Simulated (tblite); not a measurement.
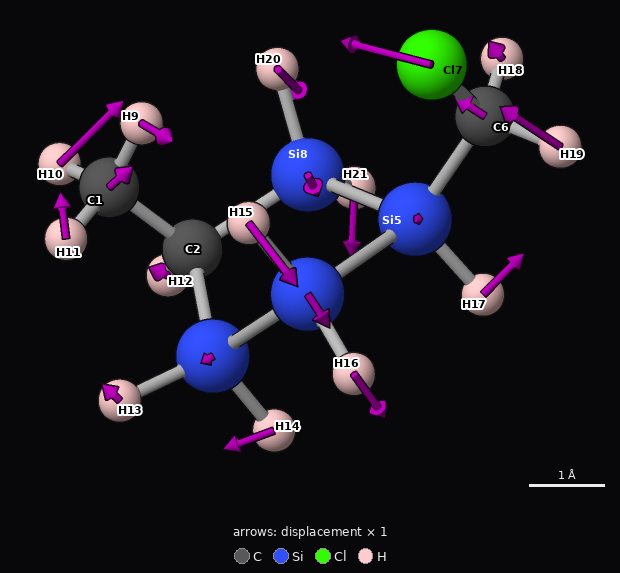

A relaxation of C3H13ClSi4. The starting structure is drawn; purple arrows show the displacements, at their true length. The two geometries are superimposed by the best rigid fit.

A ball-and-stick model, seen from a free direction.

All numbers below come from GFN2-xTB geometry optimisation, gas phase in tblite 0.8.0. 

Describe the change and its energy.

Over 157 geometry steps the energy falls by 1.226 eV. The atom that moves furthest after the best rigid fit is the Cl atom (1.51 Å). By element the largest moves are Cl 1.51 Å, H 1.31 Å, Si 0.58 Å, C 0.53 Å. Near-neighbour distances that change, for instance: Si–Si 2.208 → 2.336 Å, Si–Si 2.230 → 2.347 Å, C–Si 1.829 → 1.925 Å, Si–Si 2.242 → 2.329 Å. Among the angles between lasting bonds that change: H–Si–H 114.1° → 103.6°, C–Si–H 110.4° → 100.6°, Si–Si–H 108.1° → 116.2°. Among other motions, torsion angles change about Si–Si by about 40°, C–C by about 40°, Si–Si by about 35°.

Time and hardware: the GFN2-xTB geometry optimisation behind this (21 atoms in its input) took 2.4 s (wall time) on one thread of Arm Neoverse V1, with a peak memory of 0.18 GiB. The host was shared, so the time is rough.
